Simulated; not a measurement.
# Convergence study of NbH2

Which SCF settings change the result for NbH2, and which only the effort? The default run comes first. System: NbH2, a randomly packed, unrelaxed cell; the cell holds 3 atoms.

Computed with an electronic-structure code (DFT PBE, PAW, plane waves, scalar-relativistic, unless a step's input says otherwise).

**1. The structure to begin with**

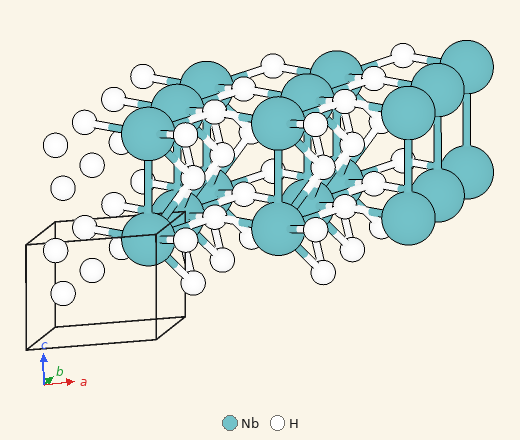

Start, viewed slightly off an axis; niobium teal, hydrogen white. 3×3×2 cells are drawn.

As a file:

```
CELL_PARAMETERS angstrom
3.09170 -0.07104 0.13403
0.87731 3.21273 0.06393
0.07502 -0.08715 2.53207
ATOMIC_POSITIONS crystal
Nb 0.81509 0.56256 0.85062
H 0.08168 0.90746 0.33224
H 0.23004 0.99040 0.92503
```

Labels such as H3 number the atoms in the order of the input file.

Changes shown after the default run: Fermi–Dirac width 0.0005 eV, no switch to direct minimisation; Broyden, β 0.5, history 8, no preconditioner; Broyden, β 0.7, preconditioner Resta; density-residual threshold 1e-2 eV; MSR1 mixing, preconditioner LDOS; Anderson, β 0.8, history 12, no preconditioner; cutoff 350 eV; Broyden, β 0.7, history 4, no preconditioner.

The search for lower states is off throughout, and inputs that name a mixer don't switch to direct minimisation unless they say so. Spin polarisation is off.

**2. Default SCF settings**

input.yaml reads:

```yaml
crystal:
  lattice:
    - [3.091699, -0.071035, 0.134034]
    - [0.877306, 3.212728, 0.063929]
    - [0.07502, -0.087147, 2.532066]
  atoms:
    - { symbol: Nb, position: [0.81509, 0.562557, 0.850615] }
    - { symbol: H, position: [0.081683, 0.907462, 0.332243] }
    - { symbol: H, position: [0.230037, 0.990401, 0.925032] }
hamiltonian:
  xc: pbe
  pseudopotentials: { kind: paw }
basis:
  ecutwfc: 420
kpoints:
  mp_grid: { grid: [7, 7, 9] }
scf:
  occupations: { method: fermi_dirac, width: 0.05 }
  lower_state_search: "off"
output:
  forces: true
  stress: true
```

Started as:

```bash
$ dft run input.yaml --threads 2 --pin off --max-ram 5120MiB --backend cpu --events-out ev --progress --plain --runs-dir out
```

Log, cut to the lines that bear on the results:

```text
[...]
Pseudopotentials: kind: paw
Pseudopotential: Nb, paw, valence charge 13, recommended cutoff 420 eV (normal), Nb.paw
Pseudopotential: H, paw, valence charge 1, recommended cutoff 420 eV (normal), H.paw
Functional definition: PBE
[...]
Crystal: 3 atoms, lattice volume = 25.283 Å³
Basis set: ecut = 420 eV, 489 PW (Γ), exchange–correlation on 48×48×36 points (8 copies of the dense FFT grid, shifted against one another)
Bands: 12, of which v1, the nominal top of the filled ones, is band 8 counted from 1 (7 counted from 0)
Symmetry: 1 space group operations
Space group: P1 (ITA 1), of the structure as read, at distance tolerance 2.9e-5 Å
k-points: 221 of 441 (time reversal used)
[...]
SCF iter   1: F=—  HF=-4582.297863 eV  |F-HF|=—  |Δ(HF+E_count)|=         —  Δρ=9.98e-3  dr2=2.00e-2  ethr=1.77e-3  ⟨swp⟩=5.3  Hψ=14628  notcnv=0
[...]
SCF iter   6: F=-4582.294538 eV  HF=-4582.294538 eV  |F-HF|=8.82e-9  |Δ(HF+E_count)|=   1.09e-7  Δρ=1.00e-5  dr2=2.11e-8  ethr=6.67e-10  ⟨swp⟩=4.3  Hψ=8479  notcnv=0
[...]
SCF converged after 6 iterations
Free energy (F): -4582.294538 eV
[...]
E sigma→0 (E₀):  -4582.287271 eV
Entropy (-TS):   -0.014533 eV (-4.844 meV/atom)
Fermi energy:    14.045860 eV
[...]
--- Forces (eV/Å), atoms counted from 1 ---
  atom   1  Nb     0.30211217    -0.03121863     0.38695012
  atom   2  H     -0.67609609    -0.22364442     0.24853024
  atom   3  H      0.37399262     0.25490267    -0.63547178
[...]
--- Stress (GPa, compression-positive) ---
      -10.745085      -2.733060      -0.270257
       -2.733060     -14.443087      -2.563803
       -0.270256      -2.563803      36.271009
  P = ⅓ Tr σ = 3.6943 GPa (36.943 kbar)
```

It took 2.9 s on 2 threads of Arm Neoverse V1, shared host; peak memory 0.36 GiB.

With the default settings (MSR1 mixing, preconditioner none) the run converges in 6 iterations, with no gap on the k-mesh.

**3. Fermi–Dirac width 0.0005 eV, no switch to direct minimisation**

input.yaml, as its differences from that of step 2:

```diff
@@ -17,4 +17,7 @@
 scf:
-  occupations: { method: fermi_dirac, width: 0.05 }
+  occupations: { method: fermi_dirac, width: 0.0005 }
   lower_state_search: "off"
+  algorithm: density_mixing
+  max_iter: 100
+  mixing: {}
 output:
```

Started as:

```bash
$ dft run input.yaml --threads 2 --pin off --max-ram 5120MiB --backend cpu --events-out ev --progress --plain --runs-dir out
```

Log, cut to the lines that bear on the results:

```text
[... 23 lines as in an earlier run ...]
SCF iter   1: F=—  HF=-4582.289926 eV  |F-HF|=—  |Δ(HF+E_count)|=         —  Δρ=1.01e-2  dr2=2.02e-2  ethr=1.77e-3  ⟨swp⟩=6.1  Hψ=15201  notcnv=0
[...]
SCF iter   9: F=-4582.286937 eV  HF=-4582.286937 eV  |F-HF|=1.54e-8  |Δ(HF+E_count)|=   5.42e-8  Δρ=9.70e-6  dr2=2.35e-8  ethr=6.67e-10  ⟨swp⟩=3.0  Hψ=8758  notcnv=0
[...]
SCF converged after 9 iterations
Free energy (F): -4582.286937 eV
[...]
E sigma→0 (E₀):  -4582.286934 eV
Entropy (-TS):   -0.000006 eV (-0.002 meV/atom)
Fermi energy:    14.052354 eV
[...]
--- Forces (eV/Å), atoms counted from 1 ---
  atom   1  Nb     0.30585334    -0.02618664     0.40256006
  atom   2  H     -0.68497472    -0.24008546     0.23522088
  atom   3  H      0.37914005     0.26629775    -0.63778525
[...]
--- Stress (GPa, compression-positive) ---
      -10.943410      -2.567371       0.054123
       -2.567371     -14.711185      -2.717738
        0.054124      -2.717737      36.591326
  P = ⅓ Tr σ = 3.6456 GPa (36.456 kbar)
```

Run time: 3.9 s. Hardware: 2 threads of Arm Neoverse V1, shared host; peak memory 0.33 GiB.

9 iterations against 6; free energy shifted by +2.5 meV/atom, zero-width estimate shifted by +0.1 meV/atom, forces change by up to 0.023 eV/Å.

**4. Broyden, β 0.5, history 8, no preconditioner**

input.yaml, as its differences from that of step 3:

```diff
@@ -17,3 +17,3 @@
 scf:
-  occupations: { method: fermi_dirac, width: 0.0005 }
+  occupations: { method: fermi_dirac, width: 0.05 }
   lower_state_search: "off"
@@ -21,3 +21,3 @@
   max_iter: 100
-  mixing: {}
+  mixing: { algorithm: broyden, ndim: 8, beta: 0.5, preconditioner: none }
 output:
```

Started as:

```bash
$ dft run input.yaml --threads 2 --pin off --max-ram 5120MiB --backend cpu --events-out ev --progress --plain --runs-dir out
```

Log, cut to the lines that bear on the results:

```text
[... 23 lines as in an earlier run ...]
SCF iter   1: F=—  HF=-4582.297865 eV  |F-HF|=—  |Δ(HF+E_count)|=         —  Δρ=9.98e-3  dr2=2.00e-2  ethr=1.77e-3  ⟨swp⟩=5.3  Hψ=14628  notcnv=0
[...]
SCF iter   6: F=-4582.294538 eV  HF=-4582.294538 eV  |F-HF|=6.99e-9  |Δ(HF+E_count)|=   2.43e-7  Δρ=1.54e-5  dr2=2.46e-8  ethr=6.67e-10  ⟨swp⟩=4.2  Hψ=8674  notcnv=0
[...]
SCF converged after 6 iterations
Stability not checked: this state was not tested for a lower state beside it, because the mixer in use, unlike msr1, does not test its closes by its own steps (another_mixer; see scf.mixing.algorithm and scf.lower_state_search)
Free energy (F): -4582.294538 eV
[...]
E sigma→0 (E₀):  -4582.287271 eV
Entropy (-TS):   -0.014533 eV (-4.844 meV/atom)
Fermi energy:    14.045833 eV
[... 25 lines left out: energy terms, forces, stress ...]
```

It took 3.5 s on 2 threads of Arm Neoverse V1, shared host; peak memory 0.35 GiB.

6 iterations, as in the default run; the same free energy.

**5. Broyden, β 0.7, preconditioner Resta**

input.yaml, as its differences from that of step 4:

```diff
@@ -21,3 +21,3 @@
   max_iter: 100
-  mixing: { algorithm: broyden, ndim: 8, beta: 0.5, preconditioner: none }
+  mixing: { algorithm: broyden, beta: 0.7, preconditioner: resta }
 output:
```

Started as:

```bash
$ dft run input.yaml --threads 2 --pin off --max-ram 5120MiB --backend cpu --events-out ev --progress --plain --runs-dir out
```

Log, cut to the lines that bear on the results:

```text
[... 23 lines as in an earlier run ...]
SCF iter   1: F=—  HF=-4582.297865 eV  |F-HF|=—  |Δ(HF+E_count)|=         —  Δρ=9.98e-3  dr2=2.00e-2  ethr=1.77e-3  ⟨swp⟩=5.3  Hψ=14628  notcnv=0
[...]
SCF iter   6: F=-4582.294538 eV  HF=-4582.294538 eV  |F-HF|=4.73e-9  |Δ(HF+E_count)|=   3.22e-8  Δρ=1.19e-5  dr2=2.37e-8  ethr=6.67e-10  ⟨swp⟩=4.4  Hψ=8487  notcnv=0
[...]
SCF converged after 6 iterations
[... 1 line as in an earlier run ...]
Free energy (F): -4582.294538 eV
[...]
E sigma→0 (E₀):  -4582.287271 eV
Entropy (-TS):   -0.014533 eV (-4.844 meV/atom)
Fermi energy:    14.045821 eV
[... 25 lines left out: energy terms, forces, stress ...]
```

It took 3.1 s on 2 threads of Arm Neoverse V1, shared host; peak memory 0.35 GiB.

The count stays at 6. Against the default run: the same free energy.

The log resolves the Resta preconditioner to none for this spectrum, so the residual was mixed unfiltered.

**6. Density-residual threshold 1e-2 eV**

input.yaml, as its differences from that of step 5:

```diff
@@ -19,5 +19,3 @@
   lower_state_search: "off"
-  algorithm: density_mixing
-  max_iter: 100
-  mixing: { algorithm: broyden, beta: 0.7, preconditioner: resta }
+  convergence: { dr2_threshold: "1e-2 eV" }
 output:
```

Started as:

```bash
$ dft run input.yaml --threads 2 --pin off --max-ram 5120MiB --backend cpu --events-out ev --progress --plain --runs-dir out
```

Log, cut to the lines that bear on the results:

```text
Warning: scf.convergence.dr2_threshold = 1e-2 eV is looser than this run's default, which is 1e-7 eV or tighter. The error in the forces grows as the threshold's square root, so leave the key out unless less accurate forces are enough
Warning: output.stress: scf.convergence.dr2_threshold = 1e-2 eV is looser than the 3e-10 eV advised for a printed stress (1e-10 eV for each atom of the cell: 3). What an SCF threshold leaves in a stress goes as its square root, and in the free energy as the threshold itself, and one [...]
[... 23 lines as in an earlier run ...]
SCF iter   1: F=—  HF=-4582.297863 eV  |F-HF|=—  |Δ(HF+E_count)|=         —  Δρ=9.98e-3  dr2=2.00e-2  ethr=1.77e-3  ⟨swp⟩=5.3  Hψ=14628  notcnv=0
[...]
SCF iter   6: F=-4582.294538 eV  HF=-4582.294538 eV  |F-HF|=8.70e-9  |Δ(HF+E_count)|=   1.09e-7  Δρ=1.00e-5  dr2=2.10e-8  ethr=3.80e-9  ⟨swp⟩=1.0  Hψ=7673  notcnv=0
[...]
SCF converged after 6 iterations
Free energy (F): -4582.294538 eV
[...]
E sigma→0 (E₀):  -4582.287271 eV
Entropy (-TS):   -0.014533 eV (-4.844 meV/atom)
Fermi energy:    14.045860 eV
[...]
--- Forces (eV/Å), atoms counted from 1 ---
  atom   1  Nb     0.30214033    -0.03123013     0.38695114
  atom   2  H     -0.67609534    -0.22364261     0.24853167
  atom   3  H      0.37399335     0.25490356    -0.63547413
[...]
--- Stress (GPa, compression-positive) ---
      -10.745167      -2.733063      -0.270250
       -2.733063     -14.443059      -2.563835
       -0.270249      -2.563835      36.271196
  P = ⅓ Tr σ = 3.6943 GPa (36.943 kbar)
```

Wall time 3.1 s (2 threads of Arm Neoverse V1, shared host); peak memory 0.35 GiB.

The count stays at 6. Against the default run: the same free energy, the program's other tests kept it going past the loose threshold.

This setting is poor on purpose, so its numbers aren't to be taken as properties of the material.

**7. MSR1 mixing, preconditioner LDOS**

input.yaml, as its differences from that of step 6:

```diff
@@ -19,3 +19,5 @@
   lower_state_search: "off"
-  convergence: { dr2_threshold: "1e-2 eV" }
+  algorithm: density_mixing
+  max_iter: 100
+  mixing: { algorithm: msr1, preconditioner: ldos }
 output:
```

Started as:

```bash
$ dft run input.yaml --threads 2 --pin off --max-ram 5120MiB --backend cpu --events-out ev --progress --plain --runs-dir out
```

Log, cut to the lines that bear on the results:

```text
[... 23 lines as in an earlier run ...]
SCF iter   1: F=—  HF=-4582.297863 eV  |F-HF|=—  |Δ(HF+E_count)|=         —  Δρ=9.98e-3  dr2=2.00e-2  ethr=1.77e-3  ⟨swp⟩=5.3  Hψ=14628  notcnv=0
[...]
SCF iter   6: F=-4582.294538 eV  HF=-4582.294538 eV  |F-HF|=7.46e-10  |Δ(HF+E_count)|=   2.04e-7  Δρ=8.05e-6  dr2=1.22e-8  ethr=6.67e-10  ⟨swp⟩=4.4  Hψ=8249  notcnv=0
[...]
SCF converged after 6 iterations
Free energy (F): -4582.294538 eV
[...]
E sigma→0 (E₀):  -4582.287271 eV
Entropy (-TS):   -0.014533 eV (-4.844 meV/atom)
Fermi energy:    14.045795 eV
[... 25 lines left out: energy terms, forces, stress ...]
```

It took 3.2 s on 2 threads of Arm Neoverse V1, shared host; peak memory 0.35 GiB.

The count stays at 6. Against the default run: the same free energy.

**8. Anderson, β 0.8, history 12, no preconditioner**

input.yaml, as its differences from that of step 7:

```diff
@@ -21,3 +21,3 @@
   max_iter: 100
-  mixing: { algorithm: msr1, preconditioner: ldos }
+  mixing: { algorithm: anderson, ndim: 12, beta: 0.8, preconditioner: none }
 output:
```

Started as:

```bash
$ dft run input.yaml --threads 2 --pin off --max-ram 5120MiB --backend cpu --events-out ev --progress --plain --runs-dir out
```

Log, cut to the lines that bear on the results:

```text
[... 23 lines as in an earlier run ...]
SCF iter   1: F=—  HF=-4582.297863 eV  |F-HF|=—  |Δ(HF+E_count)|=         —  Δρ=9.98e-3  dr2=2.00e-2  ethr=1.77e-3  ⟨swp⟩=5.3  Hψ=14628  notcnv=0
[...]
SCF iter   6: F=-4582.294538 eV  HF=-4582.294538 eV  |F-HF|=2.12e-8  |Δ(HF+E_count)|=   1.80e-7  Δρ=1.16e-5  dr2=3.63e-8  ethr=6.67e-10  ⟨swp⟩=4.8  Hψ=8798  notcnv=0
[...]
SCF converged after 6 iterations
[... 1 line as in an earlier run ...]
Free energy (F): -4582.294538 eV
[...]
E sigma→0 (E₀):  -4582.287271 eV
Entropy (-TS):   -0.014533 eV (-4.844 meV/atom)
Fermi energy:    14.045822 eV
[... 25 lines left out: energy terms, forces, stress ...]
```

It took 3.2 s on 2 threads of Arm Neoverse V1, shared host; peak memory 0.35 GiB.

The count stays at 6. Against the default run: the same free energy.

**9. Cutoff 350 eV**

input.yaml, as its differences from that of step 8:

```diff
@@ -13,3 +13,3 @@
 basis:
-  ecutwfc: 420
+  ecutwfc: 350
 kpoints:
@@ -19,5 +19,3 @@
   lower_state_search: "off"
-  algorithm: density_mixing
   max_iter: 100
-  mixing: { algorithm: anderson, ndim: 12, beta: 0.8, preconditioner: none }
 output:
```

Started as:

```bash
$ dft run input.yaml --threads 2 --pin off --max-ram 5120MiB --backend cpu --events-out ev --progress --plain --runs-dir out
```

Log, cut to the lines that bear on the results:

```text
Warning: basis.ecutwfc = 350 eV is below the records' recommended 420 eV, and the density's cutoff is lower with it unless basis.ecutrho_ratio is high enough to keep the records' density cutoff: compare with a run at a higher cutoff
[... 10 lines as in an earlier run ...]
Basis set: ecut = 350 eV, 373 PW (Γ), exchange–correlation on 40×48×32 points (8 copies of the dense FFT grid, shifted against one another)
[... 12 lines as in an earlier run ...]
SCF iter   1: F=—  HF=-4582.283407 eV  |F-HF|=—  |Δ(HF+E_count)|=         —  Δρ=1.01e-2  dr2=2.05e-2  ethr=1.77e-3  ⟨swp⟩=5.2  Hψ=14246  notcnv=0
[...]
SCF iter   6: F=-4582.279890 eV  HF=-4582.279890 eV  |F-HF|=9.39e-9  |Δ(HF+E_count)|=   5.44e-8  Δρ=9.00e-6  dr2=1.94e-8  ethr=6.67e-10  ⟨swp⟩=4.1  Hψ=8338  notcnv=0
[...]
SCF converged after 6 iterations
Free energy (F): -4582.279890 eV
[...]
E sigma→0 (E₀):  -4582.272625 eV
Entropy (-TS):   -0.014531 eV (-4.844 meV/atom)
Fermi energy:    14.047265 eV
[...]
--- Forces (eV/Å), atoms counted from 1 ---
  atom   1  Nb     0.29710916    -0.03606731     0.38640504
  atom   2  H     -0.67431464    -0.22070042     0.24915084
  atom   3  H      0.37720913     0.25680258    -0.63555102
[...]
--- Stress (GPa, compression-positive) ---
      -10.653234      -2.729035      -0.269576
       -2.729036     -14.349949      -2.571917
       -0.269576      -2.571918      36.397618
  P = ⅓ Tr σ = 3.7981 GPa (37.981 kbar)
```

Wall time 2.3 s (2 threads of Arm Neoverse V1, shared host); peak memory 0.34 GiB.

The count stays at 6. Against the default run: free energy shifted by +4.9 meV/atom, forces change by up to 0.007 eV/Å, pressure 3.8 GPa against 3.7.

This setting is poor on purpose, so its numbers aren't to be taken as properties of the material.

**10. Broyden, β 0.7, history 4, no preconditioner**

input.yaml, as its differences from that of step 9:

```diff
@@ -13,3 +13,3 @@
 basis:
-  ecutwfc: 350
+  ecutwfc: 420
 kpoints:
@@ -19,3 +19,5 @@
   lower_state_search: "off"
+  algorithm: density_mixing
   max_iter: 100
+  mixing: { algorithm: broyden, ndim: 4, beta: 0.7, preconditioner: none }
 output:
```

Started as:

```bash
$ dft run input.yaml --threads 2 --pin off --max-ram 5120MiB --backend cpu --events-out ev --progress --plain --runs-dir out
```

Log, cut to the lines that bear on the results:

```text
[... 23 lines as in an earlier run ...]
SCF iter   1: F=—  HF=-4582.297865 eV  |F-HF|=—  |Δ(HF+E_count)|=         —  Δρ=9.98e-3  dr2=2.00e-2  ethr=1.77e-3  ⟨swp⟩=5.3  Hψ=14628  notcnv=0
[...]
SCF iter   6: F=-4582.294538 eV  HF=-4582.294538 eV  |F-HF|=4.73e-9  |Δ(HF+E_count)|=   3.22e-8  Δρ=1.19e-5  dr2=2.37e-8  ethr=6.67e-10  ⟨swp⟩=4.4  Hψ=8487  notcnv=0
[...]
SCF converged after 6 iterations
[... 1 line as in an earlier run ...]
Free energy (F): -4582.294538 eV
[...]
E sigma→0 (E₀):  -4582.287271 eV
Entropy (-TS):   -0.014533 eV (-4.844 meV/atom)
Fermi energy:    14.045821 eV
[... 25 lines left out: energy terms, forces, stress ...]
```

It took 3.1 s on 2 threads of Arm Neoverse V1, shared host; peak memory 0.35 GiB.

The count stays at 6. Against the default run: the same free energy.

**11. Comparison**

```tsv
step	settings	iterations	time	against the default run
2	default SCF settings	6	2.9 s	reference
3	Fermi–Dirac width 0.0005 eV, no switch to direct minimisation	9	3.9 s	free energy shifted by +2.5 meV/atom, zero-width estimate shifted by +0.1 meV/atom, forces change by up to 0.023 eV/Å
4	Broyden, β 0.5, history 8, no preconditioner	6	3.5 s	the same free energy
5	Broyden, β 0.7, preconditioner Resta	6	3.1 s	the same free energy
6	density-residual threshold 1e-2 eV	6	3.1 s	the same free energy, the program's other tests kept it going past the loose threshold
7	MSR1 mixing, preconditioner LDOS	6	3.2 s	the same free energy
8	Anderson, β 0.8, history 12, no preconditioner	6	3.2 s	the same free energy
9	cutoff 350 eV	6	2.3 s	free energy shifted by +4.9 meV/atom, forces change by up to 0.007 eV/Å, pressure 3.8 GPa against 3.7
10	Broyden, β 0.7, history 4, no preconditioner	6	3.1 s	the same free energy
```

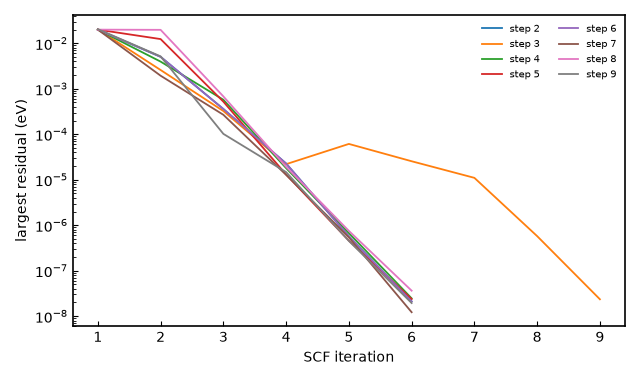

Residual along the iterations (8 of the 9 runs).

**12. Outcome**

```
                                                              quantity                                             value
                                                           default run           6 iterations, with no gap on the k-mesh
                  fewest iterations to that state among the runs shown                          6 (default SCF settings)
                                                 most iterations to it  6 (Broyden, β 0.7, history 4, no preconditioner)
           runs that end in another state, among changes of path alone                                                 0
largest shift of the free energy by occupations, cutoff, mesh or field                     +4.9 meV/atom (cutoff 350 eV)
```

What this shows: The default and the runs that change only the path, 6 in all, end in one state, each in 6 iterations. Occupations, cutoff, mesh and fields change the problem that is solved, not just the path; the largest shift here is that of “cutoff 350 eV”. Other settings tried on this cell gave no result: Broyden, β 2.0, history 8 (input refused). Counts include iterations that the program adds to test a close, so a difference of one or two ranks nothing. The starting density is a sum of atomic densities corrected by a trained network, so it is already close to self-consistency.
